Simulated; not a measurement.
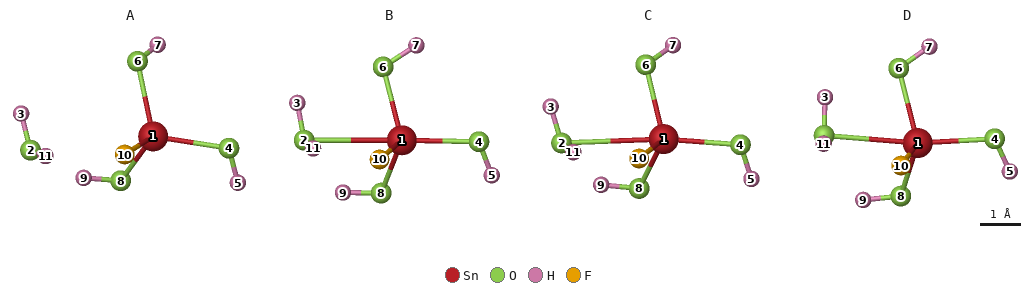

4 geometries from one relaxation of SnH5O4F, in shuffled order. Style: ball-and-stick. Shown face on.

The run was meant to prepare an end point of a later path (reaction) calculation, from a guessed geometry; whether the relaxed structure still is that end point isn't judged here.

Computed with RKS PBE0/def2-SVP. Settings: no spin polarisation; force threshold 0.03 eV/Å; at most 50 steps.

> Order the frames from highest to lowest energy.

A, C, B, D. They are steps 0, 3, 5, 13, at +0.293 eV, +0.165 eV, +0.115 eV relative to the last. H3 moves most after the best rigid fit: 0.80 Å. By element the largest moves are H 0.80 Å, O 0.57 Å, Sn 0.36 Å, F 0.30 Å. Among the contacts that change: Sn1–O2 3.157 → 2.409 Å, Sn1–F10 1.904 → 1.952 Å, Sn1–O6 1.961 → 1.978 Å, O2–H11 0.984 → 0.971 Å. New bonds form, among them: Sn1–O2 (3.16 → 2.41 Å). Bond angles that change, for instance: O4–Sn1–O6 110.6° → 100.9°, O6–Sn1–F10 101.4° → 108.7°, Sn1–O8–H9 101.7° → 108.9°. Among other motions, groups turn about Sn1–O6 by about 45°. The energy falls by 0.293 eV in 13 geometry steps. The largest force component goes from 0.8 to 0.014 eV/Å.

Timing: the PBE0/def2-SVP relaxation behind this (11 atoms in its input) took 31 s of wall time on 4 threads of Arm Neoverse V2, with a peak memory of 0.32 GiB. Launch command: `dft run input.yaml --threads 4 --pin off --max-ram 5120MiB --backend cpu --events-out ev --progress --plain --runs-dir out`. The host was shared, and the program was a development build.
